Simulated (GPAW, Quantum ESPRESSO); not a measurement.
# KF (Carobbiite, Fm-3m): the F K absorption edge, part 3 of 5

Aim: the F K edge of KF (Carobbiite, Fm-3m) by two routes, a Lanczos recursion (XSpectra) and a sum over empty bands (GPAW), to see which features are robust.

Quantum ESPRESSO 7.5 and GPAW 26.7.0; core-hole supercells, plane-wave PAW PBE.

So far. Step 8 (Spectrum with FCH, F atom 2 (Quantum ESPRESSO)): The hole costs E(hole) − E(ground) = 686.80 eV, and the lowest empty level of the hole cell lies at 7.58 eV, which puts the zero at 694.38 eV. One term is added: -9.97 eV, since the hole is spin-paired here and a spin-polarised one costs that much less in the free atom (computed apart). The photon energy is then 684.41 eV. The functional and the charged cell's background leave an error of a few eV in such absolute values.

**9. Another broadening**

Level of this step: X-ray absorption near-edge structure, plane-wave PAW PBE, one-electron final states by a Lanczos continued fraction (Quantum ESPRESSO).

The final state's lifetime shortens with energy, so measured features broaden above the edge; the saved Lanczos coefficients are redrawn with a width that grows.

File xspectra_plot.in:

```
&input_xspectra
   calculation='xanes_dipole', edge='K'
   prefix='x', outdir='tmp', xiabs=2, xe0=4.7934
   xonly_plot=.true., x_save_file='xanes.sav'
   xniter=3000, xcheck_conv=20, xerror=0.005
   xcoordcrys=.false., xepsilon(1)=1, xepsilon(2)=0, xepsilon(3)=0
/
&plot
   xnepoint=413, xemin=-10, xemax=45, terminator=.true., cut_occ_states=.true.
   gamma_mode='variable', gamma_energy(1)=4, gamma_energy(2)=25, gamma_value(1)=0.3, gamma_value(2)=2.5
/
&pseudos
   filecore='../F.wfc'
/
&cut_occ
   cut_desmooth=0.1, cut_stepl=0.05, cut_stepu=0.05, cut_ierror=1e-5
/
4 4 4 0 0 0
```

Launch:

```sh
> OMP_NUM_THREADS=1 xspectra.x -in xspectra_plot.in > xspectra_plot.out
```

Numbers of over 12 decimals in the logs are rounded to 6 here.

Log:

```text
     [... banner and references ...]
Reading input_file
     -------------------------------------------------------------------------

     calculation: xanes_dipole

     xonly_plot: TRUE
        => only the spectrum plot

     main plot parameters:
        cut_occ_states: TRUE
        gamma_mode:  variable
        -> first, constant up to point ( 4.00, 0.30) [eV]
        -> then, linear up to point (25.00, 2.50) [eV]
        -> finally, constant up to xemax
        xemin [eV]: -10.00
        xemax [eV]:  45.00
        xnepoint:  413
[...]
xemin [eV]: -10.00
        xemax [eV]:  45.00
        xnepoint:  413
        energy-dependent broadening parameter:
         -> first, constant up to point ( 4.00, 0.30) [eV]
         -> then, linear up to point (25.00, 2.50) [eV]
         -> finally, constant up to xemax
        Core level energy [eV]:  -696.7
         (from electron binding energy of neutral atoms in X-ray data booklet)

     Cross-section successfully written in xanes.dat

     -------------------------------------------------------------------------
                                END JOB XSpectra
     -------------------------------------------------------------------------
[key lines of the parts left out:]
Fermi level [eV]:   2.0077
```

It took 2.3 s on 1 MPI rank of Arm Neoverse V2, shared host; peak memory 0.04 GiB.

With a Lorentzian half width 0.3 eV up to 4 eV, rising linearly to 2.5 eV at 25 eV (counted from xe0, 2.8 eV below the zero used here), the maxima are 2.7 eV (2.62), 5.6 eV (1.39) and 17.9 eV (1.29).

**10. Supercell with XCH, F atom 2 (Quantum ESPRESSO)**

The holes are 6.5 Å apart. The excited electron is kept in the cell, where it fills the lowest empty states and screens the hole.

Changed against the first core-hole run: core hole to XCH.

File scf.in:

```
&control
   calculation='scf', prefix='x', pseudo_dir='../pp', outdir='tmp', tprnfor=.true.
/
&system
   ibrav=0, nat=12, ntyp=3, nbnd=60
   ecutwfc=57, ecutrho=360
   occupations='smearing', smearing='gaussian', degauss=0.003
/
&electrons
   conv_thr=1.2e-07, electron_maxstep=120
   mixing_beta=0.5
/
ATOMIC_SPECIES
K 1.0 K.pbe-spn-kjpaw.UPF
F0 1.0 F.pbe-n-kjpaw-1sch.UPF
F 1.0 F.pbe-n-kjpaw.UPF
CELL_PARAMETERS angstrom
  2.67185000 5.34370000 2.67185000
  2.67185000 -5.34370000 2.67185000
  2.67185000 -2.67185000 -5.34370000
ATOMIC_POSITIONS crystal
K    0.00000000 0.00000000 0.00000000
K    0.66666667 0.00000000 0.33333333
K    0.50000000 0.50000000 0.00000000
K    0.33333333 0.00000000 0.66666667
K    0.16666667 0.50000000 0.33333333
K    0.83333333 0.50000000 0.66666667
F0   0.75000000 0.25000000 0.00000000
F    0.41666667 0.25000000 0.33333333
F    0.25000000 0.75000000 0.00000000
F    0.08333333 0.25000000 0.66666667
F    0.91666667 0.75000000 0.33333333
F    0.58333333 0.75000000 0.66666667
K_POINTS automatic
4 3 4 0 0 0
```

Launch:

```sh
> OMP_NUM_THREADS=1 mpirun --oversubscribe --bind-to none -np 4 pw.x -nk 4 -in scf.in > scf.out
```

Log:

```text
     [... banner and references ...]
[banner, memory and clock lines left out]
using ibrav=0 with symmetry is DISCOURAGED, use correct ibrav instead

     G-vector sticks info

     bravais-lattice index     =            0
     lattice parameter (alat)  =      12.3676  a.u.
     unit-cell volume          =    1544.5930 (a.u.)^3
     number of atoms/cell      =           12
     number of atomic types    =            3
     number of electrons       =        97.00
     number of Kohn-Sham states=           60
     kinetic-energy cutoff     =      57.0000  Ry
     charge density cutoff     =     360.0000  Ry
     scf convergence threshold =      1.2E-07
     mixing beta               =       0.5000
     number of iterations used =            8  plain     mixing
     Exchange-correlation= SLA  PW   PBX  PBC
                           (   1   4   3   4   0   0   0)

     celldm(1)=  12.367632  celldm(2)=   0.000000  celldm(3)=   0.000000
     celldm(4)=   0.000000  celldm(5)=   0.000000  celldm(6)=   0.000000

     crystal axes: (cart. coord. in units of alat)
               a(1) = (   0.408248   0.816497   0.408248 )
               a(2) = (   0.408248  -0.816497   0.408248 )
               a(3) = (   0.408248  -0.408248  -0.816497 )

     reciprocal axes: (cart. coord. in units 2 pi/alat)
               b(1) = (  1.020621  0.612372  0.204124 )
               b(2) = (  0.612372 -0.612372  0.612372 )
               b(3) = (  0.816497  0.000000 -0.816497 )

     ../pp/K.pbe-spn-kjpaw.UPF
     Pseudo is Projector augmented-wave + core cor, Zval =  9.0
     Shape of augmentation charge: PSQ
     Using radial grid of 1165 points,  6 beta functions with:
[...]
End of self-consistent calculation

          k = 0.0000 0.0000 0.0000 ( 11249 PWs)   bands (ev):

   -26.4131 -24.4737 -24.4142 -24.3992 -24.3975 -24.3911 -24.3903 -16.8828
   -16.8684 -16.8275 -16.8255 -16.7994  -8.6105  -8.5721  -8.5406  -8.2068
    -8.1102  -8.0591  -8.0385  -8.0017  -7.9711  -7.9106  -7.9062  -7.8758
    -7.8099  -7.7790  -7.7697  -7.7684  -7.7571  -7.7450  -7.2413  -7.2202
    -7.2039   1.1338   1.3590   1.3624   1.4420   1.4478   1.5619   1.5732
     1.5945   1.6223   1.6287   1.6318   1.6635   1.8091   1.8113   1.8124
     7.2535   9.9797  10.1849  10.4125  10.5622  10.9399  11.0785  11.3928
    11.4788  11.5708  11.8352  12.1890

     [... bands of 16 further k-points ...]

     the Fermi energy is     8.5769 ev

!    total energy              =   -1049.50080093 Ry
     total all-electron energy =     -8374.533006 Ry
     estimated scf accuracy    <       0.00000003 Ry
     smearing contrib. (-TS)   =      -0.00023637 Ry
     internal energy E=F+TS    =   -1049.50056456 Ry

     The total energy is F=E-TS. E is the sum of the following terms:
     one-electron contribution =    -266.35071982 Ry
     hartree contribution      =     182.86381401 Ry
     xc contribution           =    -128.18504593 Ry
     ewald contribution        =    -444.27467144 Ry
     one-center paw contrib.   =    -393.55394139 Ry

     convergence has been achieved in   9 iterations

     Forces acting on atoms (cartesian axes, Ry/au):

     atom    1 type  1   force =    -0.00034380    0.03048966   -0.00034380
     atom    2 type  1   force =    -0.00095964    0.00092297   -0.03112463
     atom    3 type  1   force =     0.00034380   -0.03048966    0.00034380
[...]
atom   11 type  3   force =    -0.00055234    0.00000000    0.00055234
     atom   12 type  3   force =     0.00055234    0.00000000   -0.00055234

     Total force =     0.075784     Total SCF correction =     0.000255

     XML data file, charge density, pseudopotentials, collected wavefunctions
```

Elapsed: 69 s, on 4 MPI ranks; peak memory 0.4 GiB.

Energy with the hole: -113941.326 eV, cores included.

**11. Excitation energy, F atom 2 (Quantum ESPRESSO)**

With the excited electron kept in the cell the system stays neutral, and the energy difference is an excitation energy by itself. In a small cell that electron takes up a good share of the lowest empty band, or all of one, which shifts the value from the true onset.

The total-energy difference is 695.07 eV. With the free-atom term of -9.97 eV for this edge, the photon energy is 685.10 eV.

**12. Ground state of the crystal (GPAW)**

The second program starts from its own ground state, on the same cell and functional.

File scf.py:

```python
import numpy as np
from ase import Atoms
from ase.parallel import parprint, paropen
from gpaw import GPAW, PW, FermiDirac, Mixer, MixerDif, setup_paths
from gpaw.test import gen
setup_paths.insert(0, '.')
gen('F', name='nch1s', xcname='PBE', corehole=(1, 0, 0), write_xml=True)
from gpaw.mpi import world
world.barrier()

atoms = Atoms('KF',
    cell=[[0, 2.67185, 2.67185],
     [2.67185, 0, 2.67185],
     [2.67185, 2.67185, 0]],
    scaled_positions=[[0, 0, 0],
     [0.5, 0.5, 0.5]],
    pbc=True)
atoms.calc = calc = GPAW(legacy_gpaw=True, mode=PW(500, force_complex_dtype=True), xc='PBE', setups={1: 'nch1s'},
    kpts={'size': (8, 8, 8), 'gamma': True}, occupations=FermiDirac(0.05),
    charge=0, mixer=Mixer(0.1, 5, 50), maxiter=150,
    convergence={'density': 0.0001, 'eigenstates': 1e-6}, txt='scf.txt')
energy = atoms.get_potential_energy() + calc.get_reference_energy()
ef = calc.get_fermi_level()
out = dict(energy=energy, fermi=ef, forces=atoms.get_forces().tolist())
parprint(f'all-electron energy {energy:.4f} eV, Fermi level {ef:.4f} eV')
ev = np.array([[calc.get_eigenvalues(k, s) for k in range(len(calc.get_ibz_k_points()))] for s in range(calc.get_number_of_spins())])
out['homo'], out['lumo'], out['counts'] = ev[ev < ef].max(), ev[ev > ef].min(), sorted(set((ev < ef).sum((0, 2)).tolist()))
out['filled'] = (ev[:, 0] < ef).sum(1).tolist()
import json
with paropen('out.json', 'w') as f:
    json.dump(out, f)
```

Launch:

```sh
> OMP_NUM_THREADS=1 mpirun -n 4 gpaw python scf.py
```

Log:

```text
Input parameters:
  convergence: {density: 0.0001,
                eigenstates: 1e-06}
  kpts: {gamma: True,
         size: (8, 8, 8)}
  maxiter: 150
  mixer: {backend: pulay,
          beta: 0.1,
          method: separate,
          nmaxold: 5,
          weight: 50}
  mode: {ecut: 500.0,
         force_complex_dtype: True,
         name: pw}
  occupations: {fixmagmom: False,
                name: fermi-dirac,
[...]
--------------------------------
2s(2) :    -1.098729     1.064204
*s    :    -0.098729
2p(5) :    -0.408283     0.779362
*p    :     0.591717
*d    :     0.000000
--------------------------------

Diagonalizing with gridspacing h=0.050

state   all-electron     PAW
-------------------------------
2s:      -1.098729    -1.100423
2p:      -0.408283    -0.410405
*d:                    0.052031
*f:                    0.079032
-------------------------------
all-electron energy -19104.6471 eV, Fermi level 1.3191 eV
[key lines of the parts left out:]
Converged after 21 iterations.
Dipole moment: (0.000000, 0.000000, 0.000000) |e|*Ang
Free energy:     -8.312983
Fermi level: 1.31907
```

The mesh shows a gap of 6.17 eV, so the hole is first treated in a charged cell, without the excited electron.

**13. Spectrum without a core hole, F atom 2 (GPAW)**

Without a hole the spectrum is the empty density of states of the right symmetry on the absorber, weighted by matrix elements. It needs only the small cell and serves as the baseline. The data set with a hole of occupation 0 only carries the core orbital.

File xas.py:

```python
import numpy as np
from ase import Atoms
from ase.parallel import parprint, paropen
from gpaw import GPAW, PW, FermiDirac, Mixer, MixerDif, setup_paths
from gpaw.test import gen
setup_paths.insert(0, '.')
gen('F', name='nch1s', xcname='PBE', corehole=(1, 0, 0), write_xml=True)
from gpaw.mpi import world
world.barrier()

atoms = Atoms('KF',
    cell=[[0, 2.67185, 2.67185],
     [2.67185, 0, 2.67185],
     [2.67185, 2.67185, 0]],
    scaled_positions=[[0, 0, 0],
     [0.5, 0.5, 0.5]],
    pbc=True)
atoms.calc = calc = GPAW(legacy_gpaw=True, mode=PW(500, force_complex_dtype=True), xc='PBE', setups={1: 'nch1s'},
    kpts={'size': (8, 8, 8), 'gamma': True}, occupations=FermiDirac(0.02),
    charge=0, mixer=Mixer(0.1, 5, 50), maxiter=150,
    convergence={'density': 0.0001, 'eigenstates': 1e-6}, txt='scf.txt')
energy = atoms.get_potential_energy() + calc.get_reference_energy()
ef = calc.get_fermi_level()
out = dict(energy=energy, fermi=ef, forces=atoms.get_forces().tolist())
parprint(f'all-electron energy {energy:.4f} eV, Fermi level {ef:.4f} eV')
ev = np.array([[calc.get_eigenvalues(k, s) for k in range(len(calc.get_ibz_k_points()))] for s in range(calc.get_number_of_spins())])
out['homo'], out['lumo'], out['counts'] = ev[ev < ef].max(), ev[ev > ef].min(), sorted(set((ev < ef).sum((0, 2)).tolist()))
out['filled'] = (ev[:, 0] < ef).sum(1).tolist()

from ase.units import Ha
from gpaw.xas import dipole_matrix_elements
nb = int(calc.get_number_of_electrons() / 2) + 26
top = nb
nscf = calc.fixed_density(kpts={'size': (6, 6, 6), 'gamma': True},
    convergence={'eigenstates': 1.0}, txt='nscf.txt')
nscf.diagonalize_full_hamiltonian(nbands=nb)
cell = atoms.cell.array
ops = [cell.T @ U.T @ np.linalg.inv(cell.T) for U in nscf.wfs.kd.symmetry.op_scc]
filled = [8]  # bands filled in the ground state, by spin
E = np.arange(-25, 34, 0.1)
fwhm = np.interp(E, [4, 25], [0.9, 3.5])
Y, X, zero, highest = 0, 0, 1e9, 1e9
for spin in range(nscf.get_number_of_spins()):
    wfs = nscf.wfs
    mine = wfs.bd.get_slice()  # this rank's bands
    A = dipole_matrix_elements(wfs.setups[1])
    eps = np.zeros((wfs.kd.nibzkpts, nb))
    d = np.zeros((3, A.shape[1], wfs.kd.nibzkpts, nb), complex)
    for kpt in wfs.kpt_u:
        if kpt.s == spin and 1 in kpt.P_ani:
            eps[kpt.k, mine] = kpt.eps_n * Ha
            d[:, :, kpt.k, mine] = (kpt.weight * wfs.nspins / 2) ** 0.5 * np.inner(A, kpt.P_ani[1])
    world.sum(eps)
    world.sum(d)
    T = np.einsum('amkn,bmkn->abkn', d, d.conj()).real
    T = sum(np.einsum('ai,ijkn,bj->abkn', R, T, R) for R in ops) / len(ops)
    empty = np.ones_like(eps, bool) & (np.arange(nb) >= filled[spin])
    zero, highest = min(zero, eps[empty].min()), min(highest, eps[:, top - 1].min())
    lines = [(eps, T, empty)] if spin == 0 else lines + [(eps, T, empty)]
for eps, T, empty in lines:
    f = np.einsum('aakn->akn', T).reshape(3, -1)
    x = eps.ravel() - zero
    w = np.interp(x, E, fwhm) / 2.35482
    g = np.exp(-0.5 * ((E[:, None] - x) / w) ** 2) / (w * (2 * np.pi) ** 0.5)
    Y = Y + (f * empty.ravel()) @ g.T
    X = X + (f * ~empty.ravel()) @ g.T
out.update(E=E.round(2).tolist(), xas=Y.tolist(), xes=X.tolist(), zero=zero, valid=highest - zero, nk=len(eps), nb=nb)
for i in range(0, len(E), 10):
    parprint(f'{E[i]:7.2f}', *(f'{v:10.3e}' for v in Y[:, i]))
import json
with paropen('out.json', 'w') as f:
    json.dump(out, f)
```

Launch:

```sh
> OMP_NUM_THREADS=1 mpirun -n 4 gpaw python xas.py
```

Log:

```text
Input parameters:
  convergence: {density: 0.0001,
                eigenstates: 1e-06}
  kpts: {gamma: True,
         size: (8, 8, 8)}
  maxiter: 150
  mixer: {backend: pulay,
          beta: 0.1,
          method: separate,
          nmaxold: 5,
          weight: 50}
  mode: {ecut: 500.0,
         force_complex_dtype: True,
         name: pw}
  occupations: {fixmagmom: False,
                name: fermi-dirac,
[...]
*p    :     0.591717
*d    :     0.000000
--------------------------------

Diagonalizing with gridspacing h=0.050

state   all-electron     PAW
-------------------------------
2s:      -1.098729    -1.100423
2p:      -0.408283    -0.410405
*d:                    0.052031
*f:                    0.079032
-------------------------------
all-electron energy -19104.6471 eV, Fermi level 1.2691 eV
[...]
32.00  2.528e-05  2.528e-05  2.528e-05
  33.00  2.331e-05  2.331e-05  2.331e-05
[key lines of the parts left out:]
Converged after 21 iterations.
Dipole moment: (0.000000, -0.000000, 0.000000) |e|*Ang
Free energy:     -8.312983
Fermi level: 1.26906
```

The F K spectrum, F atom 2, no core hole (energy from the lowest empty level; intensity scaled to a mean of 1 over the first 20 eV):

| E (eV) | intensity |
| --- | --- |
| -2.0 | 0.00 |
| -0.5 | 0.00 |
| 1.0 | 0.11 |
| 2.5 | 1.24 |
| 4.0 | 1.16 |
| 5.5 | 1.70 |
| 7.0 | 1.81 |
| 8.5 | 0.88 |
| 10.0 | 0.74 |
| 11.5 | 0.85 |
| 13.0 | 0.54 |
| 14.5 | 0.41 |
| 16.0 | 0.70 |
| 17.5 | 1.22 |
| 19.0 | 1.80 |
| 20.5 | 1.36 |
| 22.0 | 0.78 |
| 23.5 | 0.56 |
| 25.0 | 0.69 |
| 26.5 | 0.90 |
| 28.0 | 0.94 |
| 29.5 | 0.79 |
| 31.0 | 0.64 |

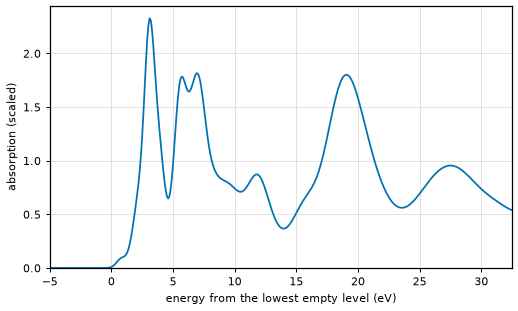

The F K edge, F atom 2, no core hole: main maxima at 3.1, 6.9 and 19.1 eV.

Main maxima below 24 eV (height): 3.1 eV (2.33), 5.7 eV (1.78), 6.9 eV (1.81), 11.8 eV (0.87) and 19.1 eV (1.80). 

The same matrix elements for filled bands give the F K emission of F atom 2 (ground-state approximation; energy from the lowest empty level, largest value 1):

```
E (eV)  emission
 -24.0      0.00
 -22.5      0.00
 -21.0      0.00
 -19.5      0.00
 -18.0      0.00
 -16.5      0.00
 -15.0      0.00
 -13.5      0.00
 -12.0      0.00
 -10.5      0.00
  -9.0      0.00
  -7.5      0.06
  -6.0      0.56
  -4.5      0.00
  -3.0      0.00
  -1.5      0.00
   0.0      0.00
   1.5      0.00
   3.0      0.00
```

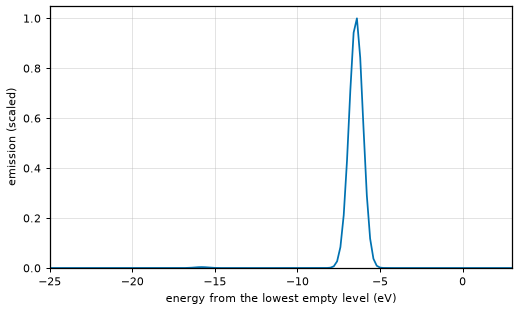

X-ray emission from the filled bands.

Emission maxima: -6.4 eV (1.00).

**14. Reference energy of the supercell (GPAW)**

Total energies of two programs can't be mixed, so the cell and mesh of GPAW's hole run get a reference energy of their own.

scf.py, as its differences from that of step 12:

```diff
@@ -10,11 +10,21 @@
 
-atoms = Atoms('KF',
-    cell=[[0, 2.67185, 2.67185],
-     [2.67185, 0, 2.67185],
-     [2.67185, 2.67185, 0]],
+atoms = Atoms('K6F6',
+    cell=[[2.67185, 5.3437, 2.67185],
+     [2.67185, -5.3437, 2.67185],
+     [2.67185, -2.67185, -5.3437]],
     scaled_positions=[[0, 0, 0],
-     [0.5, 0.5, 0.5]],
+     [0.66666667, 0, 0.33333333],
+     [0.5, 0.5, 0],
+     [0.33333333, 0, 0.66666667],
+     [0.16666667, 0.5, 0.33333333],
+     [0.83333333, 0.5, 0.66666667],
+     [0.75, 0.25, 0],
+     [0.41666667, 0.25, 0.33333333],
+     [0.25, 0.75, 0],
+     [0.08333333, 0.25, 0.66666667],
+     [0.91666667, 0.75, 0.33333333],
+     [0.58333333, 0.75, 0.66666667]],
     pbc=True)
-atoms.calc = calc = GPAW(legacy_gpaw=True, mode=PW(500, force_complex_dtype=True), xc='PBE', setups={1: 'nch1s'},
-    kpts={'size': (8, 8, 8), 'gamma': True}, occupations=FermiDirac(0.05),
+atoms.calc = calc = GPAW(legacy_gpaw=True, mode=PW(500, force_complex_dtype=True), xc='PBE', setups={6: 'nch1s'},
+    kpts={'size': (3, 3, 3), 'gamma': True}, occupations=FermiDirac(0.02),
     charge=0, mixer=Mixer(0.1, 5, 50), maxiter=150,
```

Launch:

```sh
> OMP_NUM_THREADS=1 mpirun -n 4 gpaw python scf.py
```

Log:

```text
Input parameters:
  convergence: {density: 0.0001,
                eigenstates: 1e-06}
  kpts: {gamma: True,
         size: (3, 3, 3)}
  maxiter: 150
  mixer: {backend: pulay,
          beta: 0.1,
          method: separate,
          nmaxold: 5,
          weight: 50}
  mode: {ecut: 500.0,
         force_complex_dtype: True,
         name: pw}
  occupations: {fixmagmom: False,
                name: fermi-dirac,
[...]
2s(2) :    -1.098729     1.064204
*s    :    -0.098729
2p(5) :    -0.408283     0.779362
*p    :     0.591717
*d    :     0.000000
--------------------------------

Diagonalizing with gridspacing h=0.050

state   all-electron     PAW
-------------------------------
2s:      -1.098729    -1.100423
2p:      -0.408283    -0.410405
*d:                    0.052031
*f:                    0.079032
-------------------------------
all-electron energy -114627.9012 eV, Fermi level 1.2660 eV
[key lines of the parts left out:]
Converged after 18 iterations.
Dipole moment: (-0.000000, 0.000000, -0.000000) |e|*Ang
Free energy:    -49.897062
Fermi level: 1.26603
```

Reference energy: -114627.901 eV with the cores included.

(Continued in part 4 of 5.)

[Banner, clock and machine lines of the logs are left out without a mark of their own.]

[Logs are printed without paths, hosts, clocks, repeated set-up lines and the standing remarks that a program may print on its own settings, such as how far it seeks lower states.]

[Hosts, paths, dates, database ids (printed as entryN), source tags and the programs' standing remarks are cut or masked in the printed files.]

[Lists of maxima count a maximum above −3 eV only where it reaches 4 % of the highest in the window and stands out from its surroundings by 2 % of it (1.5 % where it reaches 55 %); shoulders and weaker maxima are passed over, and of the rest the first, up to two pre-edge ones and the few strongest are named.]
